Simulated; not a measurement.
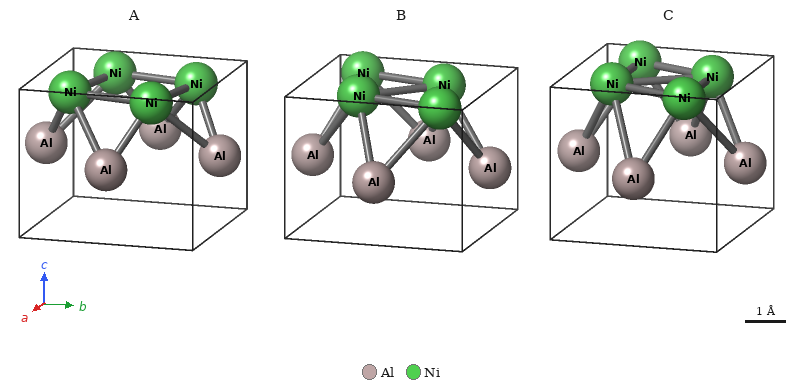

3 geometries from one relaxation of a crystal of AlNi2 (a generated structure, set up in P4bm) (coarse preliminary run), in shuffled order. The picture is a ball-and-stick view of the cell of the calculation, seen slightly off an axis.

All numbers below come from DFT PBE, scalar-relativistic, plane waves, PAW. Settings: plane-wave cutoff 420 eV; k-point mesh 4 × 4 × 4; occupations gaussian; smearing width 0.1 eV; collinear spin; cell and atoms relaxed; force threshold 0.04 eV/Å; at most 70 steps.

> Order the frames from highest to lowest energy.

A, C, B. They are steps 0, 7, 14, at +462 meV per atom, +35.1 meV per atom relative to the last. After 12 accepted moves (14 points after the start) the energy has fallen by 462 meV per atom. The largest force component goes from 5.9 to 0.0017 eV/Å. The pressure goes from 20.10 to −0.01 GPa. The SCF was repeated twice at an unchanged geometry on a basis and grid sized afresh for the cell, which shifted the energy by 0.1 meV per atom at most. The largest moves relative to the cell, 0.56 Å, are those of Ni atoms. Largest moves by element: Ni 0.56 Å, Al 0.21 Å. Cell: a 4.554 → 4.658 Å (+2.3 %), b 4.554 → 4.652 Å (+2.2 %), c 3.821 → 3.652 Å (−4.4 %). Volume −0.1 %. Among the contacts that change: Ni–Ni 3.288 → 2.418 Å, Ni–Ni 2.556 → 3.401 Å, Al–Ni 2.965 → 2.499 Å, Al–Ni 2.032 → 2.495 Å. New bonds form: Ni–Ni (3.29 → 2.42 Å). Bond angles that change, for instance: Ni–Al–Ni 59.4° → 85.9°, Ni–Al–Ni 111.3° → 94.1°, Ni–Al–Ni 101.7° → 86.1°. The space group (tolerance 0.01 Å) goes from P4bm (No. 100) to P4/mbm (No. 127). The program noted that the starting moments weren't kept. The run may lie on a higher electronic state than the lowest, so the end point isn't shown to be the ground-state structure. Cost: 75 s on 4 threads of Intel(R) Xeon(R) 6975P-C (Granite Rapids), with other jobs on the host, peak memory 0.53 GiB.

Limits of the set-up: the k-point mesh is coarse for a cell with partly filled bands.
